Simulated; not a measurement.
# I(V) of Os(0001) / 5.0 Å / 3 layers Pd(111) / 4.5 Å / Os(0001)

How does Os(0001) / 5.0 Å / 3 layers Pd(111) / 4.5 Å / Os(0001) conduct as the bias rises, and where does the voltage fall?

Method: plane-wave DFT, PBE, PAW files; density and current solved under bias between two reservoirs (Landauer), atoms on ideal sites; PAW set soft_1.

### Step 1. The starting structure

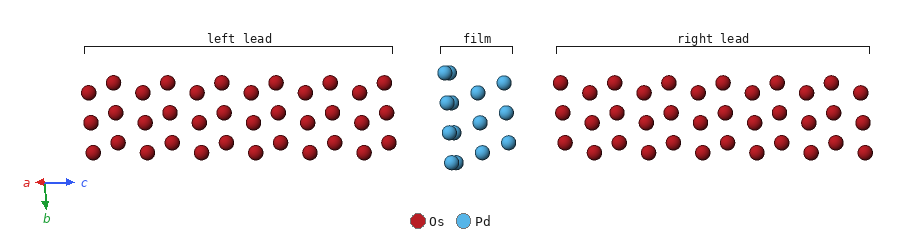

The starting structure, seen from the side, with the c axis across the page (osmium red, palladium blue). 1×3×1 cells are drawn. Some periodic images of atoms are drawn too.

The cell holds 27 atoms: 24 Os and 3 Pd. Cell: a = 2.734 Å, b = 2.734 Å, c = 75.562 Å, α = 90.0°, β = 90.0°, γ = 120.0°. It derives from Os and Pd. Regions: left lead, 12 atoms (12 Os); right lead, 12 atoms (12 Os); film, 3 atoms (3 Pd). Vacuum lies along c.

### Step 2. With a voltage probe of 50 meV

The density is solved on a 8×8 mesh with one point along the slab's normal, since vacuum closes the cell; the transmission takes a finer 16×16 mesh, because tunnelling weighs small parts of the zone. The current is taken at 300 K, and the energy step of 0.036 eV resolves that Fermi function; the density is filled with the wider smearing of 0.1 eV, which the coarser mesh needs. The outer part of each lead acts as a reservoir. The middle film gets a voltage probe: a level width of 0.05 eV and a Fermi level of its own, at which no net current enters it.

The input, input.yaml:

```yaml
crystal:
  lattice:
    - [2.7341, 0.0, 0.0]
    - [-1.36705, 2.3678000565, 0.0]
    - [0.0, 0.0, 75.5623123762]
  atoms:
    - { symbol: Os, position: [0.3333333333, 0.6666666667, 0.0926387743] }
    - { symbol: Os, position: [0.6666666667, 0.3333333333, 0.1212224681] }
    - { symbol: Os, position: [0.3333333333, 0.6666666667, 0.1498061619] }
    - { symbol: Os, position: [0.6666666667, 0.3333333333, 0.1783898557] }
    - { symbol: Os, position: [0.3333333333, 0.6666666667, 0.2069735495] }
    - { symbol: Os, position: [0.6666666667, 0.3333333333, 0.2355572433] }
    - { symbol: Os, position: [0.3333333333, 0.6666666667, 0.2641409371] }
    - { symbol: Os, position: [0.6666666667, 0.3333333333, 0.2927246309] }
    - { symbol: Os, position: [0.3333333333, 0.6666666667, 0.3213083247] }
    - { symbol: Os, position: [0.6666666667, 0.3333333333, 0.3498920185] }
    - { symbol: Os, position: [0.3333333333, 0.6666666667, 0.3784757123] }
    - { symbol: Os, position: [0.6666666667, 0.3333333333, 0.4070594061] }
    - { symbol: Pd, position: [0.0, 0.0, 0.4732299592] }
    - { symbol: Pd, position: [0.3333333333, 0.6666666667, 0.5033085277] }
    - { symbol: Pd, position: [0.6666666667, 0.3333333333, 0.5333870961] }
    - { symbol: Os, position: [0.6666666667, 0.3333333333, 0.5929405939] }
    - { symbol: Os, position: [0.3333333333, 0.6666666667, 0.6215242877] }
    - { symbol: Os, position: [0.6666666667, 0.3333333333, 0.6501079815] }
    - { symbol: Os, position: [0.3333333333, 0.6666666667, 0.6786916753] }
    - { symbol: Os, position: [0.6666666667, 0.3333333333, 0.7072753691] }
    - { symbol: Os, position: [0.3333333333, 0.6666666667, 0.7358590629] }
    - { symbol: Os, position: [0.6666666667, 0.3333333333, 0.7644427567] }
    - { symbol: Os, position: [0.3333333333, 0.6666666667, 0.7930264505] }
    - { symbol: Os, position: [0.6666666667, 0.3333333333, 0.8216101443] }
    - { symbol: Os, position: [0.3333333333, 0.6666666667, 0.8501938381] }
    - { symbol: Os, position: [0.6666666667, 0.3333333333, 0.8787775319] }
    - { symbol: Os, position: [0.3333333333, 0.6666666667, 0.9073612257] }
kpoints:
  mp_grid: { grid: [8, 8, 1] }
hamiltonian:
  xc: pbe
  pseudopotentials: { kind: paw, paw: { folder: soft_1 } }
scf:
  occupations: { method: fermi_dirac, width: 0.1 }
  max_iter: 80
output:
  current_voltage:
    leads: [[5, 7], [20, 22]]
    bias: [0.5]
    kmesh: [16, 16]
    de: 0.036
    electrode_ends: [11, 15]
    voltage_probe: { sites: [12, 14], broadening: 0.05 }
  write_potential: true
  write_density: true
  volumetric_format: npy
```

Started as:

```
$ dft run input.yaml --threads 4 --pin off --max-ram 15360MiB --backend cpu --events-out ev --progress --plain --runs-dir out
```

Numbers of over 12 decimals in the logs are rounded to 6 here.

Log:

```text
Engine: dft, aarch64-unknown-linux-gnu
Pseudopotentials: kind: paw
Pseudopotential: Os, paw, valence charge 16, recommended cutoff 420 eV (normal), soft_1/Os.paw
Pseudopotential: Pd, paw, valence charge 18, recommended cutoff 420 eV (normal), soft_1/Pd.paw
Functional definition: PBE
  parameter kappa = 0.804
  parameter beta = 0.066725
  exchange = pbe_x(kappa = kappa, mu = beta*pi^2/3)
  correlation = pbe_c(beta = beta)
Crystal: 27 atoms, lattice volume = 489.175 Å³
Basis set: ecut = 420 eV, 9595 PW (Γ)
Bands: 263, of which v1, the nominal top of the filled ones, is band 219 counted from 1 (218 counted from 0)
Symmetry: 6 space group operations
Space group: P3m1 (ITA 156), of the structure as read, at distance tolerance 7.9e-5 Å
k-points: 10 of 64 (time reversal used)
Non-local potential: Os, projectors of the file, l = 0: 3, l = 1: 2, l = 2: 2, l = 3: 1
Non-local potential: Pd, projectors of the file, l = 0: 2, l = 1: 2, l = 2: 2, l = 3: 1
PAW form: soft (Blöchl's): semilocal exchange-correlation on the pseudo side does not see the compensation charge
PAW one-centre angular grid: Os, 590 points (default); XC on 64 Gauss nodes
PAW one-centre angular grid: Pd, 590 points (default); XC on 64 Gauss nodes
Initial wavefunctions: pseudopotential atomic-orbital guess
Functional: x = pbe(κ = 0.804, μ = 0.219515), c = pbe(β = 0.066725)
SCF iter   1: F=—  HF=-294219.964977 eV  |F-HF|=—  |Δ(HF+E_count)|=         —  Δρ=2.56e-1  dr2=2.90e4  ethr=3.10e-3  ⟨swp⟩=7.7  Hψ=24005  notcnv=0  defer=300
automatic band count: the SCF goes on with 307 bands, as 263 were too few: the levels above may hold too much charge
preconditioner: auto → LDOS  [metal: Δε(μ)=0.001 eV  Ē_g=10.069 eV  σ=0.100 eV  W_gap=0.00  n_scr=118 (ndim 8)  ℏωp=25.0 eV  f_vac=0.188  D(μ)=33.30/eV (n_scr^D=414)  β→1.0]
SCF iter   2: F=—  HF=-294194.552812 eV  |F-HF|=—  |Δ(HF+E_count)|=    2.54e1  Δρ=1.31e-1  dr2=2.02e2  ethr=3.10e-3  ⟨swp⟩=3.7  Hψ=7626  notcnv=0  defer=431
SCF iter   3: F=—  HF=-294176.565940 eV  |F-HF|=—  |Δ(HF+E_count)|=    1.80e1  Δρ=5.35e-2  dr2=3.52e2  ethr=3.10e-3  ⟨swp⟩=3.8  Hψ=7567  notcnv=0  defer=449
SCF iter   4: F=—  HF=-294175.466598 eV  |F-HF|=—  |Δ(HF+E_count)|=    1.10e0  Δρ=1.94e-2  dr2=4.89e1  ethr=3.10e-3  ⟨swp⟩=2.4  Hψ=5875  notcnv=0  defer=441
SCF iter   5: F=—  HF=-294175.413021 eV  |F-HF|=—  |Δ(HF+E_count)|=   5.36e-2  Δρ=5.14e-3  dr2=4.73e0  ethr=3.10e-3  ⟨swp⟩=2.0  Hψ=3715  notcnv=0  defer=441
SCF iter   6: F=—  HF=-294175.418484 eV  |F-HF|=—  |Δ(HF+E_count)|=   5.46e-3  Δρ=1.84e-3  dr2=3.36e-1  ethr=1.08e-3  ⟨swp⟩=2.0  Hψ=3812  notcnv=0  defer=441
SCF iter   7: F=—  HF=-294175.411777 eV  |F-HF|=—  |Δ(HF+E_count)|=   6.71e-3  Δρ=7.66e-4  dr2=1.42e-1  ethr=7.66e-5  ⟨swp⟩=2.0  Hψ=3366  notcnv=0  defer=441
SCF iter   8: F=—  HF=-294175.410962 eV  |F-HF|=—  |Δ(HF+E_count)|=   8.15e-4  Δρ=2.25e-4  dr2=9.35e-3  ethr=3.24e-5  ⟨swp⟩=1.9  Hψ=3607  notcnv=0  defer=441
SCF iter   9: F=—  HF=-294175.410806 eV  |F-HF|=—  |Δ(HF+E_count)|=   1.56e-4  Δρ=7.85e-5  dr2=2.78e-4  ethr=2.13e-6  ⟨swp⟩=1.5  Hψ=3113  notcnv=0  defer=441
SCF iter  10: F=—  HF=-294175.410791 eV  |F-HF|=—  |Δ(HF+E_count)|=   1.54e-5  Δρ=3.75e-5  dr2=2.58e-5  ethr=6.36e-8  ⟨swp⟩=2.2  Hψ=4136  notcnv=0  defer=441
SCF iter  11: F=—  HF=-294175.411928 eV  |F-HF|=—  |Δ(HF+E_count)|=   1.14e-3  Δρ=1.67e-5  dr2=5.09e-6  ethr=5.90e-9  ⟨swp⟩=2.0  Hψ=4224  notcnv=0  defer=441
SCF iter  12: F=—  HF=-294175.411928 eV  |F-HF|=—  |Δ(HF+E_count)|=   4.11e-7  Δρ=6.16e-6  dr2=5.56e-7  ethr=1.16e-9  ⟨swp⟩=2.9  Hψ=4620  notcnv=0  defer=441
SCF iter  13: F=—  HF=-294175.411928 eV  |F-HF|=—  |Δ(HF+E_count)|=  1.75e-10  Δρ=3.43e-6  dr2=2.10e-7  ethr=2.28e-11  ⟨swp⟩=18.6  Hψ=15923  notcnv=0
SCF iter  14: F=-294175.411928 eV  HF=-294175.411928 eV  |F-HF|=4.26e-8  |Δ(HF+E_count)|=   6.87e-9  Δρ=1.65e-6  dr2=4.66e-8  ethr=2.28e-11  ⟨swp⟩=3.2  Hψ=6141  notcnv=0
SCF 1 converged in 14 iterations: F = -294175.411928 eV  dr2 = 4.66e-8
  greatest PAW one-centre occupation: 1.000 electrons in one spin orbital (limit 2), on the Os atom at site 18 (counted from 0), in its partial waves of l = 0
bias +0 V, iteration  1: dr2 2.55e-1 eV, mean Fermi level 18.4287 eV
bias +0 V, iteration  2: dr2 1.41e-2 eV, mean Fermi level 18.4303 eV
bias +0 V, iteration  3: dr2 2.01e-3 eV, mean Fermi level 18.4317 eV
bias +0 V, iteration  4: dr2 2.01e-4 eV, mean Fermi level 18.4317 eV
bias +0 V, iteration  5: dr2 1.54e-5 eV, mean Fermi level 18.4317 eV
bias +0 V, iteration  6: dr2 3.43e-7 eV, mean Fermi level 18.4317 eV
bias +0 V, iteration  7: dr2 1.02e-7 eV, mean Fermi level 18.4317 eV
bias +0 V, iteration  8: dr2 4.40e-8 eV, mean Fermi level 18.4317 eV
transmission: 177 of 1770 steps passed
transmission: 354 of 1770 steps passed
[...]
transmission: 1770 of 1770 steps passed
bias +0.5 V, iteration  1: dr2 4.65e2 eV, mean Fermi level 18.4801 eV
bias +0.5 V, iteration  2: dr2 9.80e1 eV, mean Fermi level 18.4602 eV
bias +0.5 V, iteration  3: dr2 8.44e0 eV, mean Fermi level 18.4453 eV
bias +0.5 V, iteration  4: dr2 1.10e-1 eV, mean Fermi level 18.4431 eV
bias +0.5 V, iteration  5: dr2 2.90e-3 eV, mean Fermi level 18.4440 eV
bias +0.5 V, iteration  6: dr2 1.05e-4 eV, mean Fermi level 18.4442 eV
bias +0.5 V, iteration  7: dr2 9.72e-5 eV, mean Fermi level 18.4444 eV
bias +0.5 V, iteration  8: dr2 2.19e-5 eV, mean Fermi level 18.4443 eV
bias +0.5 V, iteration  9: dr2 1.25e-6 eV, mean Fermi level 18.4443 eV
bias +0.5 V, iteration 10: dr2 3.78e-8 eV, mean Fermi level 18.4443 eV
transmission: 177 of 1770 steps passed
transmission: 354 of 1770 steps passed
[...]
transmission: 1770 of 1770 steps passed
bias +0.5 V, iteration  1: dr2 9.66e-2 eV, mean Fermi level 18.4463 eV
bias +0.5 V, iteration  2: dr2 1.02e-3 eV, mean Fermi level 18.4450 eV
bias +0.5 V, iteration  3: dr2 8.21e-5 eV, mean Fermi level 18.4451 eV
bias +0.5 V, iteration  4: dr2 4.03e-6 eV, mean Fermi level 18.4451 eV
bias +0.5 V, iteration  5: dr2 4.08e-7 eV, mean Fermi level 18.4452 eV
bias +0.5 V, iteration  6: dr2 8.66e-8 eV, mean Fermi level 18.4451 eV
transmission: 177 of 1770 steps passed
transmission: 354 of 1770 steps passed
[...]
transmission: 1770 of 1770 steps passed
bias +0.5 V, iteration  1: dr2 3.30e-2 eV, mean Fermi level 18.4440 eV
bias +0.5 V, iteration  2: dr2 3.91e-4 eV, mean Fermi level 18.4448 eV
bias +0.5 V, iteration  3: dr2 2.53e-5 eV, mean Fermi level 18.4447 eV
bias +0.5 V, iteration  4: dr2 1.19e-6 eV, mean Fermi level 18.4447 eV
bias +0.5 V, iteration  5: dr2 1.48e-7 eV, mean Fermi level 18.4447 eV
bias +0.5 V, iteration  6: dr2 6.74e-9 eV, mean Fermi level 18.4447 eV
transmission: 177 of 1770 steps passed
transmission: 354 of 1770 steps passed
[...]
transmission: 1770 of 1770 steps passed
WARN: The output density's exchange-correlation potential varies sharply where the density is thin. Do not read a vacuum level from v_tot or v_xc, or from such a field of the output density. On a cell that repeats whose density bears no net charge and no dipole along the vacuum's axis use v_es (v_loc + v_h of the components); under efield.dipole_correction with no amplitude use v_es + v_field, which holds any externa [...]
SCF converged after 14 iterations
Free energy (F): -294175.411928 eV
Harris-Foulkes:  -294175.411928 eV  (|F-HF|=4.26e-8)
Internal energy: -294174.672690 eV  (E = F + TS)
E sigma→0 (E₀):  -294175.042309 eV
Entropy (-TS):   -0.739238 eV (-27.379 meV/atom)
Fermi energy:    18.422989 eV
--- Per-component energies (eV) ---
  E_band       = -4895.285982
  E_kinetic    = 13144.732152
  E_local      = -640928.029584  (includes V_loc(G=0)·N_el)
  E_nonlocal   = 5822.172423
  E_hartree    = 315383.519820
  E_xc         = -6022.631335
  E_vxc        = -6427.218216  (∫ρ·V_xc dr)
  E_paw        = -228565.039871  (= ΣΔE_a)
  E_vpaw       = -7274.068011  (= ΣTr[D̂ρ^β])
  E_aug_tail   = 0.011247  (compensation charges beyond the density's cutoff)
  E_ewald      = 246990.592459
  E_smearing   = -0.739238  (= −TS)
  E_closure    = 0.000000  (closes the sum)
  Σ components = -294175.411928   (vs F -294175.411928, Δ=0.00e0)
--- Band table (eV; the first three rows and the last of 10) ---
  k-point 0: bands = [... 215 lower, 17.3117, 17.3117, 17.3617, 17.3617, 17.3618, 17.3618, 17.7048, 17.7855, ... 84 higher]
  k-point 1: bands = [... 215 lower, 16.9082, 17.0180, 17.0592, 17.0635, 17.1191, 17.1920, 17.2258, 17.2261, ... 84 higher]
  k-point 2: bands = [... 215 lower, 17.6344, 17.6914, 17.7080, 17.7449, 17.7610, 17.7826, 17.9858, 17.9859, ... 84 higher]
  k-point 9: bands = [... 215 lower, 19.3900, 19.3921, 19.4117, 19.4132, 19.7841, 19.7843, 19.8334, 19.8336, ... 84 higher]
--- Current–voltage curve ---
  leads      : [5, 7] from 7.00 to 30.76 and [20, 22] from 44.80 to 68.56 Å, reservoirs outside 22.12 and 53.44
  electrodes : end at 30.76 and 44.80 Å
  density    : 293 bands, filled at a thermal energy of 1.000e-1 eV; current at 300 K
  bias (V)   current (A)   every other point   every other energy   edges, levels   drop (V)   electrons moved   misfit (meV)   iterations
        +0      0.0000e0            0.0000e0             0.0000e0        0.0000e0     +0.000            0.00e0           62.2   8
      +0.5     1.2811e-6           1.1470e-6            1.2990e-6      2.5467e-10     +0.480           5.91e-3           59.2   22
  At 0 V the conductance is 2.0355e-6 S, 3.1441e13 S/m².
```

Run time: 12 min. Hardware: 4 threads of Arm Neoverse V2, shared host; peak memory 3.7 GiB; 41 min of CPU time.

The column dr2 measures how far the density is from self-consistency, as an energy; F and HF (Harris–Foulkes) agree once it is small.

This step gave:

* free energy: -294175.4119 eV
* energy at zero smearing: -294175.0423 eV
* Fermi energy: 18.42 eV
* conductance at 0 V: 3.14e13 S/m²
* conductance at 0 V per cell: 0.02627 G₀
* current at 0.5 V: 1.28e-6 A
* voltage drop at 0.5 V: 0.4804 V
* cell area: 6.474 Å²
* I/V at the lowest positive bias, per cell: 0.03307 G₀

Cell area 6.474 Å². Current through one cell, I against bias:

```csv
bias (V),"current through one cell, I (μA)"
0.000,0
0.500,1.28
```

Curves for up to five of the biases; the window between the two Fermi levels is ±V/2. The transmission per spin, zone mean by energy, zero at the mean Fermi level; read off at these points:

```
energy (eV)      0 V    0.5 V
     -0.540        -   0.0529
     -0.468        -   0.0619
     -0.360        -   0.0380
     -0.288   0.0414   0.0267
     -0.252   0.0496   0.0225
     -0.216   0.0377   0.0204
     -0.108   0.0301   0.0196
     -0.036   0.0176   0.0104
      0.000   0.0135  0.00854
      0.036   0.0101  0.00757
      0.108  0.00695   0.0102
      0.216  0.00481   0.0104
      0.288  0.00469  0.00593
      0.360        -  0.00462
      0.468        -  0.00520
      0.540        -  0.00743
```

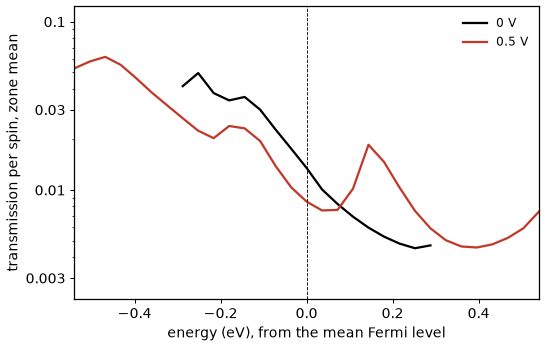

Transmission per spin, zone mean against energy.

Table of open channels of the leads at 0 V, zone mean by energy, zero at the Fermi level:

| energy (eV) | channels left | channels right |
| --- | --- | --- |
| -0.288 | 1.31 | 1.31 |
| -0.252 | 1.34 | 1.34 |
| -0.216 | 1.34 | 1.34 |
| -0.180 | 1.24 | 1.24 |
| -0.144 | 1.24 | 1.24 |
| -0.108 | 1.24 | 1.24 |
| -0.072 | 1.20 | 1.20 |
| -0.036 | 1.20 | 1.20 |
| 0.000 | 1.20 | 1.20 |
| 0.036 | 1.19 | 1.19 |
| 0.072 | 1.21 | 1.21 |
| 0.108 | 1.21 | 1.21 |
| 0.144 | 1.17 | 1.17 |
| 0.180 | 1.17 | 1.17 |
| 0.216 | 1.12 | 1.12 |
| 0.252 | 1.12 | 1.12 |
| 0.288 | 1.14 | 1.14 |

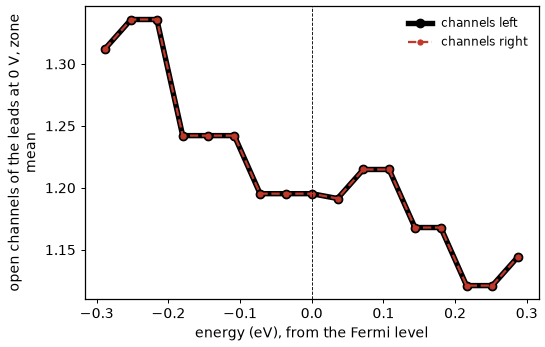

Open channels of the leads at 0 V, zone mean, plotted against energy.

Hartree potential energy less that at 0 V, planar mean, 0.5 V against z:

| z (Å) | Hartree potential energy less that at 0 V, planar mean, 0.5 V (eV) |
| --- | --- |
| 0 | 0.0118 |
| 5 | 0.245 |
| 10 | 0.264 |
| 15 | 0.261 |
| 20 | 0.256 |
| 25 | 0.253 |
| 30 | 0.255 |
| 35 | -0.111 |
| 40 | -0.110 |
| 45 | -0.228 |
| 50 | -0.223 |
| 55 | -0.226 |
| 60 | -0.233 |
| 65 | -0.237 |
| 70 | -0.233 |
| 75 | -0.0153 |

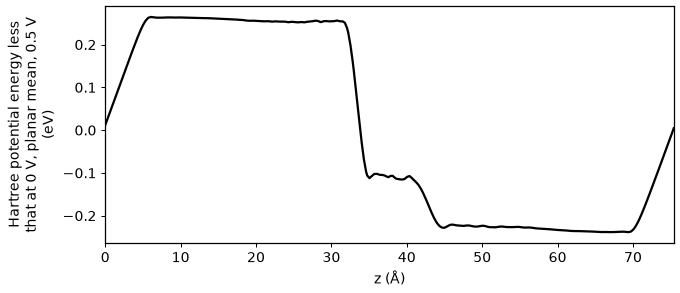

Hartree potential energy less that at 0 V, planar mean, 0.5 V, plotted against z.

The biased cycles converged, and the potential of a lead differs from one period to the next by at most 62 meV, more than the few hundredths of an eV wanted.

By hand: at 0.5 V the transmission averages 0.0145 per spin between −V/2 and V/2, so I ≈ G0 T V = 7.748×10⁻⁵ S × 0.0145 × 0.5 V = 5.6e-7 A, against 1.3e-6 A from the program's sum. The listed transmission is the coherent part alone; the rest of the current passes by way of the voltage probe.

[end of part 1 of 2]

[Logs are printed without paths, hosts, clocks, repeated set-up lines and the standing remarks that a program may print on its own settings, such as how far it seeks lower states.]

[Hosts, paths, dates, database ids (printed as entryN), source tags and the programs' standing remarks are cut or masked in the printed files.]
